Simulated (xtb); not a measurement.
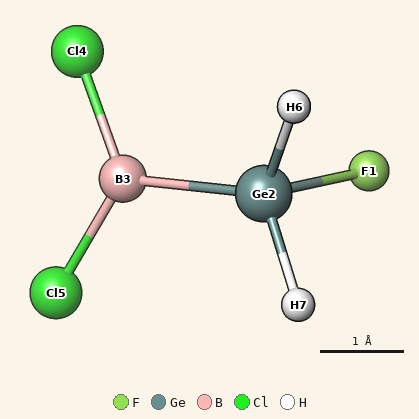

The input geometry (ball-and-stick view, seen at a tilt; atoms are numbered from 1 in the order of the input). Sticks mark near contacts.

**Calculation of the molecule and its ions of GeBH2Cl2F**

GeBH2Cl2F, SMILES [F][GeH2][B](Cl)Cl, computed with GFN2-xTB, ALPB solvent thf (xtb 6.7.1).

The geometry comes from this level: GFN2-xTB.

The input (coord):
```
$coord angs
    -1.7607500     0.2677200     0.9493200  F
    -0.0223900     0.4845700     0.7103500  Ge
     0.3468400    -0.6095100    -0.9891900  B
     0.4348600    -2.3021600    -0.8882600  Cl
     0.4838400     0.1686900    -2.4945600  Cl
     0.4723600     0.0022400     2.0487300  H
     0.0452400     1.9884500     0.6636200  H
$end
```

Command:
```bash
xtb coord --pop --gfn 2 --alpb thf --vipea --chrg 0 > run.log
```

Output:
```
* xtb version 6.7.1
   ID    Z sym.   atoms
    1    9 F      1
    2   32 Ge     2
    3    5 B      3
    4   17 Cl     4, 5
    5    1 H      6, 7

           -------------------------------------------------
          |                Calculation Setup                |
           -------------------------------------------------

          program call               : xtb coord --pop --gfn 2 --alpb thf --vipea --chrg 0
          coordinate file            : coord
          omp threads                :                     1

           -------------------------------------------------
          |                 G F N 2 - x T B                 |
           -------------------------------------------------

      * Hamiltonian:
        H0-scaling (s, p, d)           1.850000    2.230000    2.230000
        zeta-weighting                 0.500000
      * Dispersion:
        s8                             2.700000
        a1                             0.520000
        a2                             5.000000
        s9                             5.000000
      * Repulsion:
        kExp                           1.500000    1.000000
        rExp                           1.000000
      * Coulomb:
        alpha                          2.000000
        third order                    shell-resolved
        anisotropic                    true
        a3                             3.000000
        a5                             4.000000
        cn-shift                       1.200000
        cn-exp                         4.000000
        max-rad                        5.000000

      * Solvation model:               ALPB
        Solvent                        thf
        Parameter file                 internal GFN2-xTB/ALPB
        Dielectric constant                7.6000E+00
        Reference state                gsolv [1 M gas/solution]
        Free energy shift                  5.3248E-03 Eh       3.3414E+00 kcal/mol
        Temperature                        2.9815E+02 K
        Density                            8.8300E-01 kg/L
        Solvent mass                       7.2106E+01 g/mol
        Interaction kernel             P16
        Born radius scaling (c1)           1.7311E+00
        Born radii integrator          GBOBC
        Born offset                        0.0000E+00 a0       0.0000E+00 AA
        H-bond correction              true
        Ion screening                  false
        Surface tension                    1.0000E-05 Eh       1.5569E+01 dyn/cm
        Grid points                               230 per atom

          ...................................................
          :                      SETUP                      :
          :.................................................:
          :  # basis functions                  40          :
          :  # atomic orbitals                  37          :
          :  # shells                           15          :
          :  # electrons                        30          :
          :  max. iterations                   250          :
          :  Hamiltonian                  GFN2-xTB          :
          :  restarted?                      false          :
          :  GBSA solvation                   true          :
          :  PC potential                    false          :
          :  electronic temp.          300.0000000     K    :
          :  accuracy                    1.0000000          :
          :  -> integral cutoff          0.2500000E+02      :
          :  -> integral neglect         0.1000000E-07      :
          :  -> SCF convergence          0.1000000E-05 Eh   :
          :  -> wf. convergence          0.1000000E-03 e    :
          :  Broyden damping             0.4000000          :
          :  net charge                          0          :
          :  unpaired electrons                  0          :
          ...................................................

 iter      E             dE          RMSdq      gap      omega  full diag
   1    -17.5776233 -0.175776E+02  0.902E+00    4.18       0.0  T
   2    -17.5305369  0.470864E-01  0.142E+01    1.47       1.0  T
   3    -18.1221094 -0.591572E+00  0.627E+00    2.70       1.0  T
   4    -18.1153290  0.678037E-02  0.455E+00    2.69       1.0  T
   5    -18.1268302 -0.115011E-01  0.320E+00    2.85       1.0  T
   6    -18.1530452 -0.262150E-01  0.115E+00    3.07       1.0  T
   7    -18.1552586 -0.221340E-02  0.438E-01    3.15       1.0  T
   8    -18.1556807 -0.422166E-03  0.860E-02    3.21       1.0  T
   9    -18.1557064 -0.256754E-04  0.293E-02    3.20       1.3  T
  10    -18.1557093 -0.285042E-05  0.984E-03    3.19       3.8  T
  11    -18.1557092  0.412898E-07  0.125E-02    3.19       3.0  T
  12    -18.1557093 -0.517852E-07  0.803E-03    3.20       4.7  T
  13    -18.1557095 -0.219718E-06  0.154E-03    3.19      24.6  T
  14    -18.1557095 -0.714694E-08  0.920E-04    3.19      41.1  T
  15    -18.1557095 -0.397873E-08  0.783E-04    3.19      48.3  T

   *** convergence criteria satisfied after 15 iterations ***

         #    Occupation            Energy/Eh            Energy/eV
      -------------------------------------------------------------
         1        2.0000           -1.0802331             -29.3946
       ...           ...                  ...                  ...
         9        2.0000           -0.4974014             -13.5350
        10        2.0000           -0.4951132             -13.4727
        11        2.0000           -0.4849231             -13.1954
        12        2.0000           -0.4628373             -12.5944
        13        2.0000           -0.4551411             -12.3850
        14        2.0000           -0.4491912             -12.2231
        15        2.0000           -0.4185933             -11.3905 (HOMO)
        16                         -0.3012053              -8.1962 (LUMO)
        17                         -0.1586468              -4.3170
        18                         -0.1038862              -2.8269
        19                         -0.0974744              -2.6524
        20                         -0.0838047              -2.2804
       ...                                ...                  ...
        37                          1.1167053              30.3871
      -------------------------------------------------------------
                  HL-Gap            0.1173880 Eh            3.1943 eV
             Fermi-level           -0.3598993 Eh           -9.7934 eV

 SCC (total)                   0 d,  0 h,  0 min,  0.010 sec
 SCC setup                      ...        0 min,  0.000 sec (  1.943%)
 Dispersion                     ...        0 min,  0.000 sec (  0.285%)
 classical contributions        ...        0 min,  0.000 sec (  0.212%)
 integral evaluation            ...        0 min,  0.001 sec ( 12.551%)
 iterations                     ...        0 min,  0.006 sec ( 61.501%)
 molecular gradient             ...        0 min,  0.002 sec ( 22.542%)
 printout                       ...        0 min,  0.000 sec (  0.817%)

         :::::::::::::::::::::::::::::::::::::::::::::::::::::
         ::                     SUMMARY                     ::
         :::::::::::::::::::::::::::::::::::::::::::::::::::::
         :: total energy             -18.120960447387 Eh    ::
         :: w/o Gsasa/hb/shift       -18.114096285443 Eh    ::
         :: gradient norm              0.006034518565 Eh/a0 ::
         :: HOMO-LUMO gap              3.194291284524 eV    ::
         ::.................................................::
         :: SCC energy               -18.155705117303 Eh    ::
         :: -> isotropic ES            0.045957596543 Eh    ::
         :: -> anisotropic ES         -0.000134948975 Eh    ::
         :: -> anisotropic XC         -0.000861732180 Eh    ::
         :: -> dispersion             -0.004936831762 Eh    ::
         :: -> Gsolv                  -0.009846756630 Eh    ::
         ::    -> Gelec               -0.002982594686 Eh    ::
         ::    -> Gsasa               -0.012135359336 Eh    ::
         ::    -> Ghb                 -0.000053618052 Eh    ::
         ::    -> Gshift               0.005324815444 Eh    ::
         :: repulsion energy           0.034744669916 Eh    ::
         :: add. restraining           0.000000000000 Eh    ::
         :: total charge               0.000000000000 e     ::
         :::::::::::::::::::::::::::::::::::::::::::::::::::::

           -------------------------------------------------
          |        vertical delta SCC IP calculation        |
           -------------------------------------------------

 iter      E             dE          RMSdq      gap      omega  full diag
   1    -17.6812797 -0.176813E+02  0.348E+00    3.19       0.0  T
   2    -17.6836053 -0.232567E-02  0.325E+00    2.82       1.0  T
   3    -17.6997965 -0.161911E-01  0.150E+00    3.00       1.0  T
   4    -17.7018283 -0.203187E-02  0.808E-01    2.90       1.0  T
   5    -17.7017090  0.119307E-03  0.552E-01    2.98       1.0  T
   6    -17.7024534 -0.744420E-03  0.427E-01    2.91       1.0  T
   7    -17.7028031 -0.349644E-03  0.257E-01    2.94       1.0  T
   8    -17.7028403 -0.372542E-04  0.154E-01    2.94       1.0  T
   9    -17.7028635 -0.231474E-04  0.340E-02    2.94       1.1  T
  10    -17.7028688 -0.535084E-05  0.129E-02    2.95       2.9  T
  11    -17.7028690 -0.206609E-06  0.881E-03    2.95       4.3  T
  12    -17.7028694 -0.354122E-06  0.228E-03    2.95      16.6  T
  13    -17.7028694 -0.575792E-08  0.984E-04    2.95      38.4  T
  14    -17.7028694 -0.104188E-08  0.452E-04    2.95      83.7  T
     SCC iter.                  ...        0 min,  0.006 sec
     gradient                   ...        0 min,  0.002 sec
------------------------------------------------------------------------
empirical IP shift (eV):    4.8455
delta SCC IP (eV):    7.4769
------------------------------------------------------------------------
           -------------------------------------------------
          |        vertical delta SCC EA calculation        |
           -------------------------------------------------

 iter      E             dE          RMSdq      gap      omega  full diag
   1    -18.2545939 -0.182546E+02  0.725E+00    4.05       0.0  T
   2    -18.3536351 -0.990412E-01  0.796E+00    2.75       1.0  T
   3    -18.3885830 -0.349480E-01  0.554E+00    3.11       1.0  T
   4    -18.2972615  0.913215E-01  0.544E+00    2.30       1.0  T
   5    -18.3809896 -0.837281E-01  0.313E+00    2.63       1.0  T
   6    -18.3977733 -0.167837E-01  0.150E+00    2.78       1.0  T
   7    -18.4034090 -0.563570E-02  0.673E-01    3.04       1.0  T
   8    -18.4037745 -0.365474E-03  0.416E-01    3.10       1.0  T
   9    -18.4039945 -0.219971E-03  0.275E-01    3.08       1.0  T
  10    -18.4040113 -0.168478E-04  0.714E-02    3.06       1.0  T
  11    -18.4040164 -0.508868E-05  0.353E-02    3.06       1.1  T
  12    -18.4040166 -0.193671E-06  0.338E-02    3.06       1.1  T
  13    -18.4040169 -0.306415E-06  0.168E-02    3.06       2.2  T
  14    -18.4040170 -0.710352E-07  0.646E-03    3.06       5.8  T
  15    -18.4040170 -0.167103E-07  0.621E-04    3.06      60.8  T
  16    -18.4040170 -0.725812E-09  0.492E-04    3.06      76.8  T
     SCC iter.                  ...        0 min,  0.006 sec
     gradient                   ...        0 min,  0.002 sec
------------------------------------------------------------------------
empirical EA shift (eV):    4.8455
delta SCC EA (eV):    1.9113
------------------------------------------------------------------------
           -------------------------------------------------
          |                Property Printout                |
           -------------------------------------------------

    * Orbital Energies and Occupations

         #    Occupation            Energy/Eh            Energy/eV
      -------------------------------------------------------------
         1        2.0000           -1.0123531             -27.5475
       ...           ...                  ...                  ...
         4        2.0000           -0.5688245             -15.4785
         5        2.0000           -0.4702564             -12.7963
         6        2.0000           -0.4471762             -12.1683
         7        2.0000           -0.4460929             -12.1388
         8        2.0000           -0.4409713             -11.9994
         9        2.0000           -0.4297897             -11.6952
        10        2.0000           -0.4133682             -11.2483
        11        2.0000           -0.4117465             -11.2042
        12        2.0000           -0.4050643             -11.0224
        13        2.0000           -0.3893448             -10.5946
        14        2.0000           -0.3818853             -10.3916
        15        2.0000           -0.3442849              -9.3685
        16        1.0000           -0.1949553              -5.3050 (HOMO)
        17                         -0.0823709              -2.2414 (LUMO)
        18                         -0.0289102              -0.7867
        19                         -0.0133737              -0.3639
        20                         -0.0042594              -0.1159
        21                          0.0246231               0.6700
        22                          0.0531889               1.4473
        23                          0.0706910               1.9236
        24                          0.0712691               1.9393
        25                          0.0713923               1.9427
        26                          0.0715416               1.9467
        27                          0.0721323               1.9628
       ...                                ...                  ...
        37                          1.1818176              32.1589
      -------------------------------------------------------------
                  HL-Gap            0.1125843 Eh            3.0636 eV
             Fermi-level           -0.2041416 Eh           -5.5550 eV

     #   Z          covCN         q      C6AA      α(0)
     1   9          0.714    -0.389    13.394     4.322
     2  32          3.585     0.185   168.821    23.368
     3   5          2.590     0.264    18.071     7.229
     4  17          0.959    -0.402   112.250    16.209
     5  17          0.956    -0.404   112.313    16.213
     6   1          0.937    -0.128     6.662     4.035
     7   1          0.937    -0.126     6.575     4.009

 Mol. C6AA /au·bohr⁶  :       2206.117819
 Mol. C8AA /au·bohr⁸  :     102296.054669
 Mol. α(0) /au        :         75.385960

Wiberg/Mayer (AO) data.
largest (>0.10) Wiberg bond orders for each atom

 ---------------------------------------------------------------------------
     #   Z sym  total        # sym  WBO       # sym  WBO       # sym  WBO
 ---------------------------------------------------------------------------
     1   9      1.051 --     2      0.947
     2  32      3.684 --     3      0.995     1      0.947     7      0.834
                             6      0.830
     3   5      3.017 --     2      0.995     4      0.909     5      0.908
     4  17      0.991 --     3      0.909
     5  17      0.983 --     3      0.908
     6   1      0.984 --     2      0.830
     7   1      0.984 --     2      0.834
 ---------------------------------------------------------------------------

Topologies differ in total number of bonds
Writing topology from bond orders to xtbtopo.mol

molecular dipole:
                 x           y           z       tot (Debye)
 q only:        0.635       0.812       0.978
   full:        0.426       0.975       1.339       4.347
molecular quadrupole (traceless):
                xx          xy          yy          xz          yz          zz
 q only:        5.714       2.588      -0.460       5.736      -3.722      -5.254
  q+dip:        7.548       2.905      -1.612       7.073      -2.669      -5.937
   full:        7.028       2.971      -1.057       7.015      -3.228      -5.970

           -------------------------------------------------
          | TOTAL ENERGY              -18.369267930772 Eh   |
          | GRADIENT NORM               0.114344055674 Eh/α |
          | HOMO-LUMO GAP               3.063575927105 eV   |
           -------------------------------------------------

------------------------------------------------------------------------
------------------------------------------------------------------------
 total:
 *  cpu-time:     0 d,  0 h,  0 min,  0.040 sec
 * ratio c/w:     0.999 speedup
 SCF:
 *  cpu-time:     0 d,  0 h,  0 min,  0.030 sec
 * ratio c/w:     0.999 speedup
```

Standard error:
```
normal termination of xtb
```

Results in brief:

```csv
quantity,value
outcome,converged
electrons treated,30
total energy,−18.120960 hartree
dispersion energy,−0.004937 hartree
solvation energy,−0.009847 hartree
basis functions,40
hardware,"1 thread of Arm Neoverse N1, 16 GiB of memory available, shared host"
peak memory,0.075 GiB
```
